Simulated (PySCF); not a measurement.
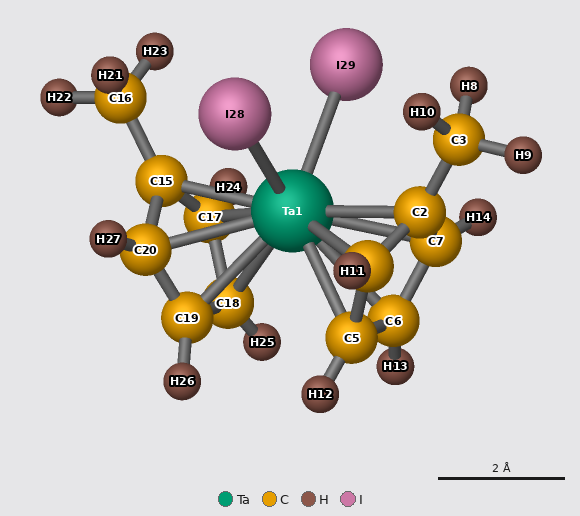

This is the input geometry for a relaxation of C₁₂H₁₄I₂Ta (multiplicity 2). A ball-and-stick model, seen at a tilt.

The start comes from GFN1-xTB. Its atoms were then displaced at random by about 0.03 Å.

Level of theory: PySCF 2.14.0, density-fitted response routines, PBE0-D3(BJ)/def2-SVP geometry optimisation, gas phase.

```xyz
29

Ta    0.0433   -0.0746    0.0128
C     0.2979    0.0187    2.3233
C     1.5402   -0.2218    3.0312
C    -0.1052    1.3083    1.9534
C    -1.5104    1.0929    1.4278
C    -1.8138   -0.2564    1.5143
C    -0.6614   -0.9401    2.0664
H     2.0293   -1.1950    2.8094
H     1.4289   -0.1288    4.1919
H     2.3409    0.5188    2.7978
H     0.2571    2.2451    2.1458
H    -2.1682    1.8980    1.1757
H    -2.8382   -0.6929    1.2444
H    -0.6866   -1.9776    2.3327
C     0.2718   -0.1958   -2.3274
C     1.5576   -0.4362   -3.0277
C    -0.7164   -1.0635   -1.9770
C    -1.8501   -0.3643   -1.4526
C    -1.5189    0.9764   -1.5207
C    -0.2964    1.1561   -2.0487
H     2.2821    0.2521   -2.8224
H     1.4117   -0.5051   -4.1552
H     1.9336   -1.4410   -2.8455
H    -0.6934   -2.1561   -2.1463
H    -2.7252   -0.8407   -1.1616
H    -2.2178    1.8521   -1.2817
H     0.2599    2.0162   -2.2530
I     2.4455    1.4906   -0.0391
I     1.5827   -2.3776    0.0628
```

### Where does the relaxation end?

The atom that moves furthest after the best rigid fit is H8 (0.13 Å). By element the largest moves are H 0.13 Å, C 0.13 Å, I 0.09 Å, Ta 0.07 Å. Some distances before and after: Ta1–C2 2.326 → 2.443 Å, C4–C5 1.516 → 1.411 Å, Ta1–C7 2.337 → 2.432 Å, Ta1–C15 2.354 → 2.445 Å. Bond angles that change, for instance: Ta1–C4–H11 131.4° → 119.9°, H22–C16–H23 98.9° → 108.6°, C2–C4–H11 133.8° → 125.4°. The energy falls by 1.590 eV in 12 geometry steps.

History of the run:

```json
{"step": "0", "E − E(0), eV": "0.0000"}
{"step": "1", "E − E(0), eV": "-1.3554"}
{"step": "2", "E − E(0), eV": "-1.5063"}
{"step": "3", "E − E(0), eV": "-1.5596"}
{"step": "4", "E − E(0), eV": "-1.5805"}
{"step": "5", "E − E(0), eV": "-1.5853"}
{"step": "6", "E − E(0), eV": "-1.5872"}
{"step": "7", "E − E(0), eV": "-1.5886"}
{"step": "8", "E − E(0), eV": "-1.5887"}
{"step": "9", "E − E(0), eV": "-1.5888"}
{"step": "10", "E − E(0), eV": "-1.5890"}
{"step": "11", "E − E(0), eV": "-1.5893"}
{"step": "12", "E − E(0), eV": "-1.5896"}
```

Final geometry:

```xyz
29

Ta    0.0101   -0.0145    0.0024
C     0.3009    0.0395    2.4271
C     1.5778   -0.2189    3.1511
C    -0.2037    1.3128    2.0233
C    -1.4954    1.1334    1.4832
C    -1.8131   -0.2535    1.5549
C    -0.7162   -0.9204    2.1398
H     1.9611   -1.2226    2.9219
H     1.4104   -0.1467    4.2381
H     2.3453    0.5128    2.8648
H     0.3283    2.2579    2.1096
H    -2.1443    1.9235    1.1121
H    -2.7481   -0.7158    1.2459
H    -0.6451   -1.9895    2.3281
C     0.2679   -0.1531   -2.4254
C     1.5391   -0.4477   -3.1459
C    -0.7258   -1.1042   -2.0477
C    -1.8278   -0.4134   -1.5008
C    -1.5358    0.9800   -1.5440
C    -0.2530    1.1399   -2.1120
H     2.3028    0.3087   -2.9213
H     1.3579   -0.4515   -4.2331
H     1.9358   -1.4295   -2.8532
H    -0.6362   -2.1831   -2.1547
H    -2.7486   -0.8681   -1.1421
H    -2.1946    1.7852   -1.2268
H     0.2584    2.0846   -2.2843
I     2.4477    1.4123   -0.0826
I     1.5244   -2.4002    0.1023
```

After the run, drawn alike:

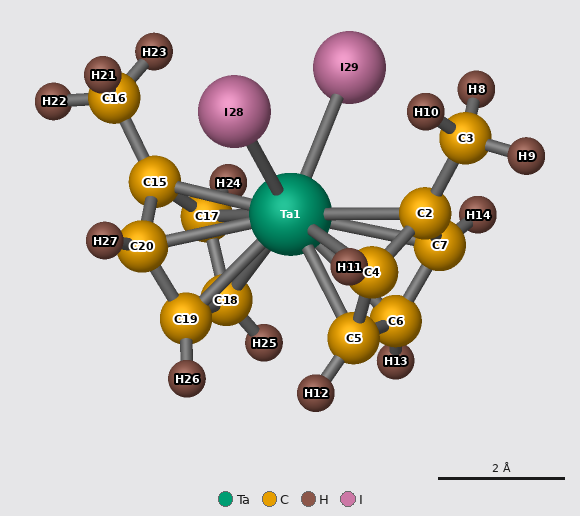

Timing: the PBE0-D3(BJ)/def2-SVP geometry optimisation behind this (29 atoms in its input) took 71 min of wall time on one thread of Arm Neoverse V1, with a peak memory of 2 GiB. The host was shared, so the time is rough.
